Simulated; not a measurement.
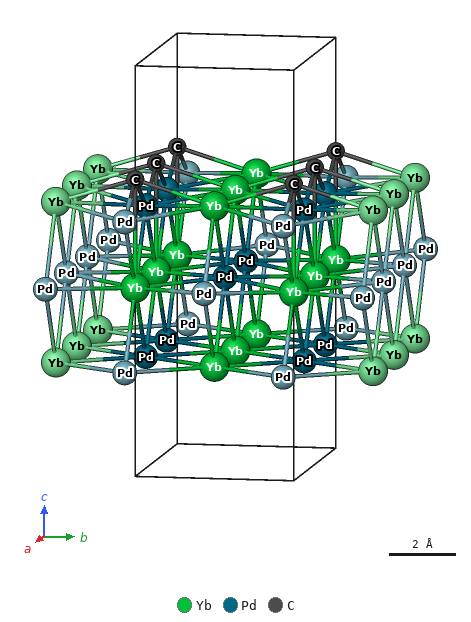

Fig. 1: The structure (ball-and-stick view of the 2 × 1 repeat of the cell, with the vacuum cut short, seen slightly off an axis; neighbours outside the cell are drawn fainter).

Single-point calculation, with input and output: Yb$_{3}$Pd$_{3}$C (part 1 of 2)

The run: single-point calculation of Yb$_{3}$Pd$_{3}$C (slab, 7 atoms in the cell). Method and program: DFT, PBE, plane waves, PAW, no spin polarisation.

Some settings of this run were made unusual or wrong on purpose.

### Log
```
band count auto-derived: 120 (N_el = 130.0; filled up to band 65; 78 by the electrons, moments and atoms)
Engine: dft, x86_64-unknown-linux-gnu
Pseudopotentials: kind: paw
Pseudopotential: Yb, paw, valence charge 24, recommended cutoff 420 eV (normal), Yb.paw
Pseudopotential: Pd, paw, valence charge 18, recommended cutoff 420 eV (normal), Pd.paw
Pseudopotential: C, paw, valence charge 4, recommended cutoff 420 eV (normal), C.paw
Functional definition: PBE
  parameter kappa = 0.804
  parameter beta = 0.06672455060314922
  exchange = pbe_x(kappa = kappa, mu = beta*pi^2/3)
  correlation = pbe_c(beta = beta)
Crystal: 7 atoms, lattice volume = 415.864 Å³
Basis set: ecut = 420 eV, 8135 PW (Γ), exchange–correlation on 48×72×324 points (8 copies of the dense FFT grid, shifted against one another)
Bands: 120, of which v1, the nominal top of the filled ones, is band 65 counted from 1 (64 counted from 0)
Symmetry: 4 space group operations
Space group: Pmm2 (ITA 25), of the structure as read, at distance tolerance 7.5e-5 Å
k-points: 20 of 48
Non-local potential: Yb, projectors of the file, l = 0: 3, l = 1: 2, l = 2: 2, l = 3: 3
Non-local potential: Pd, projectors of the file, l = 0: 2, l = 1: 2, l = 2: 2, l = 3: 1
Non-local potential: C, projectors of the file, l = 0: 2, l = 1: 2, l = 2: 1
PAW form: soft (Blöchl's): semilocal exchange-correlation on the pseudo side does not see the compensation charge
PAW one-centre angular grid: Yb, 590 points (default); XC on 64 Gauss nodes
PAW one-centre angular grid: Pd, 590 points (default); XC on 64 Gauss nodes
PAW one-centre angular grid: C, 110 points (default); XC on 64 Gauss nodes
Initial density: superposition of atomic densities (neutral atoms: chi_scale 0, normalization atom)
Initial wavefunctions: pseudopotential atomic-orbital guess
Functional: x = pbe(κ = 0.804, μ = 0.2195149727645171), c = pbe(β = 0.06672455060314922)
SCF iter   1: F=—  HF=-62563.713760 eV  |F-HF|=—  |Δ(HF+E_count)|=         —  Δρ=1.16e-1  dr2=9.91e1  ethr=3.10e-3  p=-0.000 e·Å  D=-3.33e-7 V/Å  ΔV_dip=0.00 eV  dr2_dipole=6.53e0  V_vac-E_F(+/−)=4.71/4.71 eV  ⟨swp⟩=9.4  Hψ=12647  notcnv=0
efield: sawtooth ramp at fractional position 0.9548 (placed from the atoms, in the widest stretch of the axis that holds none; the zero of the levels goes with the place), width 0.0400; the density the first Hamiltonian is built on has a dipole p = -0.000 e·Å; the dipole correction subtracts the counter field D = -3.33e-7 V/Å, which shifts the + side's vacuum level by +0.00 eV against the − side's; the planar-averaged density in the ramp window peaks in size at 1.2e-6 e/Å³
preconditioner: auto → LDOS  [metal: Δε(μ)=0.013 eV  Ē_g=14.253 eV  σ=2.000 eV  W_gap=0.01  n_scr=80 (ndim 8)  ℏωp=18.2 eV  f_vac=0.620  D(μ)=12.76/eV (n_scr^D=96)  β→1.0]
SCF iter   2: F=—  HF=-62566.786045 eV  |F-HF|=—  |Δ(HF+E_count)|=    3.07e0  S|Δr|=    0.00e0  Δρ=1.20e-1  dr2=5.16e1  ethr=3.10e-3  p=-0.055 e·Å  D=-2.38e-2 V/Å  ΔV_dip=0.57 eV  dr2_dipole=1.31e0  V_vac-E_F(+/−)=4.09/3.52 eV  ⟨swp⟩=3.5  Hψ=6024  notcnv=0  defer=117
SCF iter   3: F=—  HF=-62558.659713 eV  |F-HF|=—  |Δ(HF+E_count)|=    8.13e0  S|Δr|=    0.00e0  Δρ=1.26e-1  dr2=6.03e1  ethr=3.10e-3  p=-0.042 e·Å  D=-1.81e-2 V/Å  ΔV_dip=0.43 eV  dr2_dipole=3.30e0  V_vac-E_F(+/−)=3.58/3.15 eV  ⟨swp⟩=2.0  Hψ=4293  notcnv=0  defer=156
SCF iter   4: F=—  HF=-62554.372879 eV  |F-HF|=—  |Δ(HF+E_count)|=    4.29e0  S|Δr|=    0.00e0  Δρ=8.22e-2  dr2=2.08e1  ethr=3.10e-3  p=-0.384 e·Å  D=-1.67e-1 V/Å  ΔV_dip=4.00 eV  dr2_dipole=2.57e-2  V_vac-E_F(+/−)=7.20/3.26 eV  ⟨swp⟩=2.4  Hψ=4711  notcnv=0  defer=79
SCF iter   5: F=—  HF=-62552.787897 eV  |F-HF|=—  |Δ(HF+E_count)|=    1.58e0  S|Δr|=    0.00e0  Δρ=3.01e-2  dr2=4.78e0  ethr=3.10e-3  p=-0.310 e·Å  D=-1.35e-1 V/Å  ΔV_dip=3.24 eV  dr2_dipole=7.24e-2  V_vac-E_F(+/−)=6.19/2.99 eV  ⟨swp⟩=2.0  Hψ=4294  notcnv=0
SCF iter   6: F=—  HF=-62553.167640 eV  |F-HF|=—  |Δ(HF+E_count)|=   3.80e-1  S|Δr|=    0.00e0  Δρ=4.20e-2  dr2=9.32e0  ethr=3.10e-3  p=-0.144 e·Å  D=-6.26e-2 V/Å  ΔV_dip=1.50 eV  dr2_dipole=2.26e-1  V_vac-E_F(+/−)=4.22/2.73 eV  ⟨swp⟩=2.0  Hψ=2818  notcnv=0  defer=2  recentre
SCF iter   7: F=—  HF=-62552.940352 eV  |F-HF|=—  |Δ(HF+E_count)|=   2.27e-1  S|Δr|=    0.00e0  Δρ=1.88e-2  dr2=2.20e0  ethr=3.10e-3  p=-0.057 e·Å  D=-2.49e-2 V/Å  ΔV_dip=0.60 eV  dr2_dipole=6.57e-5  V_vac-E_F(+/−)=3.36/2.76 eV  ⟨swp⟩=1.3  Hψ=2212  notcnv=0  defer=2
SCF iter   8: F=—  HF=-62552.920774 eV  |F-HF|=—  |Δ(HF+E_count)|=   1.96e-2  S|Δr|=    0.00e0  Δρ=1.19e-2  dr2=8.94e-1  ethr=1.69e-3  p=-0.058 e·Å  D=-2.53e-2 V/Å  ΔV_dip=0.61 eV  dr2_dipole=6.45e-2  V_vac-E_F(+/−)=3.36/2.75 eV  ⟨swp⟩=1.4  Hψ=2782  notcnv=0  defer=2
SCF iter   9: F=—  HF=-62552.930769 eV  |F-HF|=—  |Δ(HF+E_count)|=   1.00e-2  S|Δr|=    0.00e0  Δρ=1.77e-2  dr2=1.52e0  ethr=6.88e-4  p=-0.057 e·Å  D=-2.50e-2 V/Å  ΔV_dip=0.60 eV  dr2_dipole=5.16e-2  V_vac-E_F(+/−)=3.73/3.12 eV  ⟨swp⟩=2.0  Hψ=2879  notcnv=0  defer=2
SCF iter  10: F=—  HF=-62552.941422 eV  |F-HF|=—  |Δ(HF+E_count)|=   1.07e-2  S|Δr|=    0.00e0  Δρ=1.82e-2  dr2=1.76e0  ethr=6.88e-4  p=-0.058 e·Å  D=-2.54e-2 V/Å  ΔV_dip=0.61 eV  dr2_dipole=1.23e-1  V_vac-E_F(+/−)=4.10/3.49 eV  ⟨swp⟩=1.4  Hψ=2301  notcnv=0  defer=3
SCF iter  11: F=—  HF=-62552.903144 eV  |F-HF|=—  |Δ(HF+E_count)|=   3.83e-2  S|Δr|=    0.00e0  Δρ=1.04e-2  dr2=6.12e-1  ethr=6.88e-4  p=-0.061 e·Å  D=-2.67e-2 V/Å  ΔV_dip=0.64 eV  dr2_dipole=5.79e-2  V_vac-E_F(+/−)=4.13/3.48 eV  ⟨swp⟩=1.4  Hψ=2274  notcnv=0  defer=3
SCF iter  12: F=—  HF=-62552.887546 eV  |F-HF|=—  |Δ(HF+E_count)|=   1.56e-2  S|Δr|=    0.00e0  Δρ=5.70e-3  dr2=1.66e-1  ethr=4.71e-4  p=-0.066 e·Å  D=-2.87e-2 V/Å  ΔV_dip=0.69 eV  dr2_dipole=1.15e-2  V_vac-E_F(+/−)=4.09/3.40 eV  ⟨swp⟩=1.4  Hψ=2774  notcnv=0
SCF iter  13: F=—  HF=-62552.894383 eV  |F-HF|=—  |Δ(HF+E_count)|=   6.84e-3  S|Δr|=    0.00e0  Δρ=3.57e-3  dr2=8.61e-2  ethr=1.27e-4  p=-0.071 e·Å  D=-3.07e-2 V/Å  ΔV_dip=0.74 eV  dr2_dipole=1.29e-2  V_vac-E_F(+/−)=3.82/3.08 eV  ⟨swp⟩=1.6  Hψ=2329  notcnv=0
SCF iter  14: F=—  HF=-62552.895831 eV  |F-HF|=—  |Δ(HF+E_count)|=   1.45e-3  S|Δr|=    0.00e0  Δρ=2.71e-3  dr2=5.62e-2  ethr=6.63e-5  p=-0.075 e·Å  D=-3.28e-2 V/Å  ΔV_dip=0.79 eV  dr2_dipole=1.12e-2  V_vac-E_F(+/−)=3.89/3.10 eV  ⟨swp⟩=1.4  Hψ=2308  notcnv=0
SCF iter  15: F=—  HF=-62552.897315 eV  |F-HF|=—  |Δ(HF+E_count)|=   1.48e-3  S|Δr|=    0.00e0  Δρ=1.70e-3  dr2=1.09e-2  ethr=4.32e-5  p=-0.076 e·Å  D=-3.30e-2 V/Å  ΔV_dip=0.79 eV  dr2_dipole=2.07e-4  V_vac-E_F(+/−)=4.08/3.29 eV  ⟨swp⟩=1.4  Hψ=2220  notcnv=0
SCF iter  16: F=—  HF=-62552.898071 eV  |F-HF|=—  |Δ(HF+E_count)|=   7.56e-4  S|Δr|=    0.00e0  Δρ=7.62e-4  dr2=1.91e-3  ethr=8.42e-6  p=-0.074 e·Å  D=-3.20e-2 V/Å  ΔV_dip=0.77 eV  dr2_dipole=2.13e-4  V_vac-E_F(+/−)=4.10/3.33 eV  ⟨swp⟩=1.6  Hψ=2637  notcnv=0
SCF iter  17: F=—  HF=-62552.899293 eV  |F-HF|=—  |Δ(HF+E_count)|=   1.22e-3  S|Δr|=    0.00e0  Δρ=7.47e-4  dr2=2.49e-3  ethr=1.47e-6  p=-0.069 e·Å  D=-2.99e-2 V/Å  ΔV_dip=0.72 eV  dr2_dipole=5.73e-5  V_vac-E_F(+/−)=4.08/3.37 eV  ⟨swp⟩=1.9  Hψ=3372  notcnv=0
SCF iter  18: F=—  HF=-62552.899663 eV  |F-HF|=—  |Δ(HF+E_count)|=   3.71e-4  S|Δr|=    0.00e0  Δρ=3.49e-4  dr2=1.14e-3  ethr=1.47e-6  p=-0.066 e·Å  D=-2.87e-2 V/Å  ΔV_dip=0.69 eV  dr2_dipole=2.67e-4  V_vac-E_F(+/−)=4.09/3.40 eV  ⟨swp⟩=1.9  Hψ=2771  notcnv=0
SCF iter  19: F=—  HF=-62552.899658 eV  |F-HF|=—  |Δ(HF+E_count)|=   5.13e-6  S|Δr|=    0.00e0  Δρ=3.87e-4  dr2=1.10e-3  ethr=8.76e-7  p=-0.067 e·Å  D=-2.91e-2 V/Å  ΔV_dip=0.70 eV  dr2_dipole=1.86e-4  V_vac-E_F(+/−)=4.08/3.39 eV  ⟨swp⟩=1.1  Hψ=2238  notcnv=0
SCF iter  20: F=—  HF=-62552.899653 eV  |F-HF|=—  |Δ(HF+E_count)|=   5.63e-6  S|Δr|=    0.00e0  Δρ=2.72e-4  dr2=5.15e-4  ethr=8.49e-7  p=-0.067 e·Å  D=-2.93e-2 V/Å  ΔV_dip=0.70 eV  dr2_dipole=9.19e-5  V_vac-E_F(+/−)=4.08/3.38 eV  ⟨swp⟩=1.1  Hψ=2214  notcnv=0
SCF iter  21: F=—  HF=-62552.899649 eV  |F-HF|=—  |Δ(HF+E_count)|=   3.44e-6  S|Δr|=    0.00e0  Δρ=2.86e-4  dr2=4.66e-4  ethr=3.96e-7  p=-0.068 e·Å  D=-2.95e-2 V/Å  ΔV_dip=0.71 eV  dr2_dipole=5.63e-5  V_vac-E_F(+/−)=4.08/3.38 eV  ⟨swp⟩=1.4  Hψ=2228  notcnv=0
SCF iter  22: F=—  HF=-62552.899641 eV  |F-HF|=—  |Δ(HF+E_count)|=   8.33e-6  S|Δr|=    0.00e0  Δρ=9.95e-5  dr2=4.43e-5  ethr=3.59e-7  p=-0.069 e·Å  D=-3.01e-2 V/Å  ΔV_dip=0.72 eV  dr2_dipole=2.87e-6  V_vac-E_F(+/−)=4.09/3.37 eV  ⟨swp⟩=1.8  Hψ=2423  notcnv=0
SCF iter  23: F=—  HF=-62552.899994 eV  |F-HF|=—  |Δ(HF+E_count)|=   3.53e-4  S|Δr|=    0.00e0  Δρ=9.69e-5  dr2=6.45e-5  ethr=3.41e-8  p=-0.070 e·Å  D=-3.02e-2 V/Å  ΔV_dip=0.72 eV  dr2_dipole=5.62e-6  V_vac-E_F(+/−)=4.09/3.37 eV  ⟨swp⟩=1.9  Hψ=3149  notcnv=0
SCF iter  24: F=—  HF=-62552.900001 eV  |F-HF|=—  |Δ(HF+E_count)|=   6.69e-6  S|Δr|=    0.00e0  Δρ=1.12e-4  dr2=6.76e-5  ethr=3.41e-8  p=-0.069 e·Å  D=-3.01e-2 V/Å  ΔV_dip=0.72 eV  dr2_dipole=3.36e-6  V_vac-E_F(+/−)=4.09/3.37 eV  ⟨swp⟩=1.9  Hψ=2482  notcnv=0
SCF iter  25: F=—  HF=-62552.900001 eV  |F-HF|=—  |Δ(HF+E_count)|=   2.27e-7  S|Δr|=    0.00e0  Δρ=1.17e-4  dr2=6.48e-5  ethr=3.41e-8  p=-0.070 e·Å  D=-3.03e-2 V/Å  ΔV_dip=0.72 eV  dr2_dipole=8.50e-8  V_vac-E_F(+/−)=4.09/3.37 eV  ⟨swp⟩=1.0  Hψ=2208  notcnv=0
SCF iter  26: F=—  HF=-62552.900000 eV  |F-HF|=—  |Δ(HF+E_count)|=   1.16e-6  S|Δr|=    0.00e0  Δρ=3.77e-5  dr2=8.37e-6  ethr=3.41e-8  p=-0.069 e·Å  D=-3.02e-2 V/Å  ΔV_dip=0.72 eV  dr2_dipole=1.15e-7  V_vac-E_F(+/−)=4.09/3.37 eV  ⟨swp⟩=1.0  Hψ=2208  notcnv=0
SCF iter  27: F=—  HF=-62552.900000 eV  |F-HF|=—  |Δ(HF+E_count)|=   2.22e-7  S|Δr|=    0.00e0  Δρ=2.93e-5  dr2=3.55e-6  ethr=6.44e-9  p=-0.069 e·Å  D=-3.01e-2 V/Å  ΔV_dip=0.72 eV  dr2_dipole=8.43e-8  V_vac-E_F(+/−)=4.09/3.37 eV  ⟨swp⟩=1.9  Hψ=2473  notcnv=0
SCF iter  28: F=—  HF=-62552.900000 eV  |F-HF|=—  |Δ(HF+E_count)|=   7.51e-8  S|Δr|=    0.00e0  Δρ=3.67e-5  dr2=6.90e-6  ethr=2.73e-9  p=-0.069 e·Å  D=-3.02e-2 V/Å  ΔV_dip=0.72 eV  dr2_dipole=6.80e-7  V_vac-E_F(+/−)=4.09/3.37 eV  ⟨swp⟩=1.4  Hψ=2217  notcnv=0
SCF iter  29: F=—  HF=-62552.900000 eV  |F-HF|=—  |Δ(HF+E_count)|=   4.27e-8  S|Δr|=    0.00e0  Δρ=3.50e-5  dr2=8.12e-6  ethr=2.73e-9  p=-0.069 e·Å  D=-3.02e-2 V/Å  ΔV_dip=0.72 eV  dr2_dipole=1.33e-6  V_vac-E_F(+/−)=4.10/3.37 eV  ⟨swp⟩=1.1  Hψ=2209  notcnv=0
SCF iter  30: F=—  HF=-62552.900000 eV  |F-HF|=—  |Δ(HF+E_count)|=   8.12e-8  S|Δr|=    0.00e0  Δρ=2.85e-5  dr2=4.34e-6  ethr=2.73e-9  p=-0.070 e·Å  D=-3.03e-2 V/Å  ΔV_dip=0.73 eV  dr2_dipole=3.28e-8  V_vac-E_F(+/−)=4.10/3.37 eV  ⟨swp⟩=1.6  Hψ=2250  notcnv=0
SCF iter  31: F=—  HF=-62552.900000 eV  |F-HF|=—  |Δ(HF+E_count)|=   6.43e-8  S|Δr|=    0.00e0  Δρ=9.64e-6  dr2=5.01e-7  ethr=2.73e-9  p=-0.070 e·Å  D=-3.03e-2 V/Å  ΔV_dip=0.73 eV  dr2_dipole=1.77e-8  V_vac-E_F(+/−)=4.10/3.37 eV  ⟨swp⟩=1.0  Hψ=2208  notcnv=0
SCF iter  32: F=-62552.900000 eV  HF=-62552.900000 eV  |F-HF|=1.08e-7  |Δ(HF+E_count)|=   6.00e-9  S|Δr|=    0.00e0  Δρ=4.27e-6  dr2=9.53e-8  ethr=7.69e-11  p=-0.070 e·Å  D=-3.03e-2 V/Å  ΔV_dip=0.73 eV  dr2_dipole=5.74e-9  V_vac-E_F(+/−)=4.10/3.37 eV  ⟨swp⟩=17.3  Hψ=12455  notcnv=0
WARN: efield: at this solve's end the planar-averaged density reaches -4.70e-5 e/Å³ inside the ramp window [0.9131, 0.0366] (bound 1e-5 e/Å³); the window's nearer edge stands 7.62 Å from this solve's nearest atom along the axis. Its work functions, free energy, forces, stress, dipole, levels and responses can be off, and this figure does not tell by how much. A short vacuum, a low `basis.ecutwfc` or `basis.ecutrho_ratio` and negative occupations (`scf.occupations.method`) can put density there. See the manual's quickstart, § The vacuum guard
SCF 1 converged in 32 iterations: F = -62552.900000 eV  dr2 = 9.53e-8
  greatest PAW one-centre occupation: 0.999 electrons in one spin orbital (limit 2), on the Pd atom at site 1 (counted from 0), in its partial waves of l = 0
```

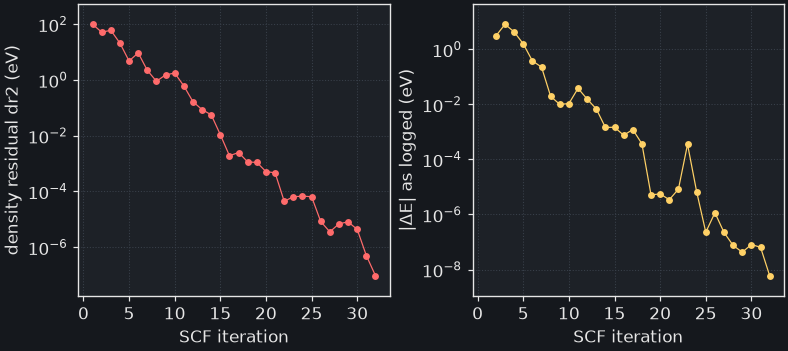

Fig. 2: Convergence of the self-consistent field: density residual dr2 and size of the energy change against the SCF iteration. The residual falls almost steadily, with no more than small rises.

Cost: the run behind this (7 atoms in its input) took 52 s of wall time on 4 threads of Intel Xeon Platinum 8488C (Sapphire Rapids), with a peak memory of 1.7 GiB. The command was `dft run input.yaml --threads 4 --pin off --max-ram 10240MiB --backend cpu --events-out ev --progress --plain --runs-dir out`. The host was shared, and the program was a development build.
